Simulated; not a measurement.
# Structure of SnO

SnO in the tetragonal space group P4̄m2, with a = 3.254 Å and c = 6.746 Å. Cell and atoms were relaxed with LDA.

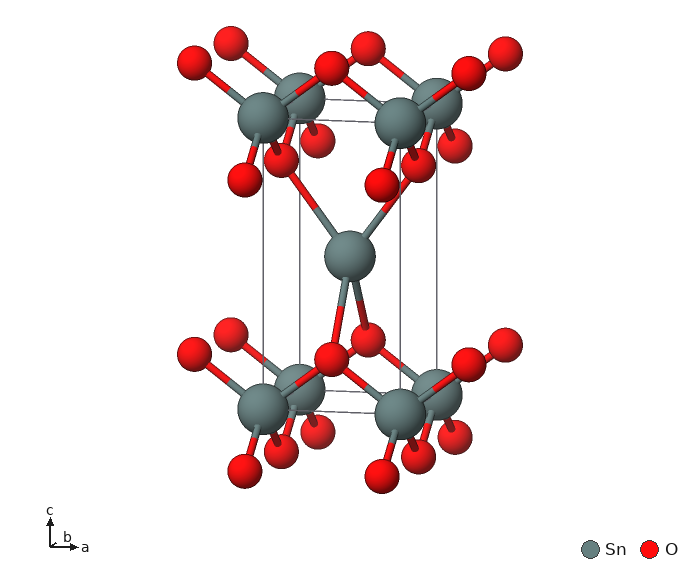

Thin lines mark the conventional cell. Atoms beyond the cell are drawn where they complete the neighbours of those inside.

Of the 2 Sn atoms in the cell, 1 has four O neighbours, 2.71 Å away. The other 1 has four O neighbours, 2.03 Å away, at the corners of a tetrahedron. Each O is bound to four Sn. The bonds link all atoms into one three-dimensional net.

With 2 formula units in a cell of 71.4 Å³ the density is 6.26 g/cm³. The structure was constructed for the calculation and doesn't come from an experiment.

The run (cell relaxation, LDA, SnO, 4 atoms, k-mesh 12×12×6, cutoff 420 eV) took 34 s on 4 threads of Arm Neoverse V2, shared host.
